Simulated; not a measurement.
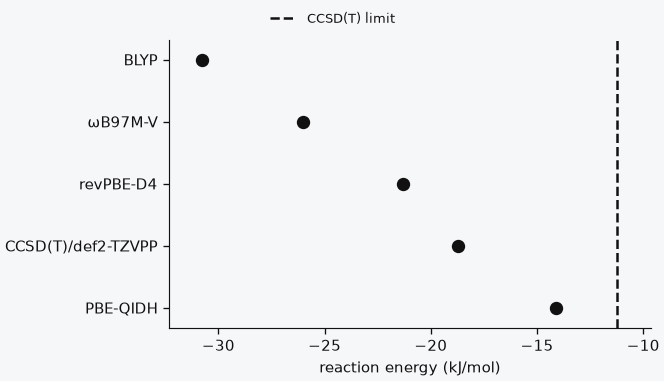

Electronic reaction energy of TiBrClF₂ ([F][Ti]([F])([Cl])[Br]) + HF (F) → TiBrF₃ ([F][Ti]([F])([F])[Br]) + HCl (Cl) (SMILES in brackets) at several levels (functionals in def2-TZVPP unless a basis is named), isolated molecules at PBE0-D4 triple-zeta geometries, minima by their frequencies, no zero-point or thermal terms. The line is frozen-core CCSD(T) at the basis limit (MP2 extrapolated from triple and quadruple zeta, plus CCSD(T) less MP2 in a smaller set). PBE-QIDH holds a correlation term that converges slowly with the basis, so part of the distance to the limit is basis error. No dispersion term is added to BLYP and PBE-QIDH. The distance of CCSD(T)/def2-TZVPP to the limit includes basis error. The limit lies 7.5 kJ/mol from CCSD(T)/def2-TZVPP, so the line itself is uncertain by a part of that.

Which level comes closest to the line (CCSD(T) limit), and which misses most?

Closest PBE-QIDH (−14.1 kJ/mol), against −11.2 kJ/mol; farthest BLYP (−30.7 kJ/mol).

What do zero-point energy and temperature add?

Zero-point change −4.4 kJ/mol; at 298.15 K and 1 bar the CCSD(T) limit plus thermal terms gives an enthalpy of reaction of −16.5 and a free energy of −14.2 kJ/mol (harmonic PBE0-D4 modes, ideal gas).

Caveats: no scalar relativity up to krypton; outer-core shells are correlated without core-valence functions, which makes the correlated values less sure.
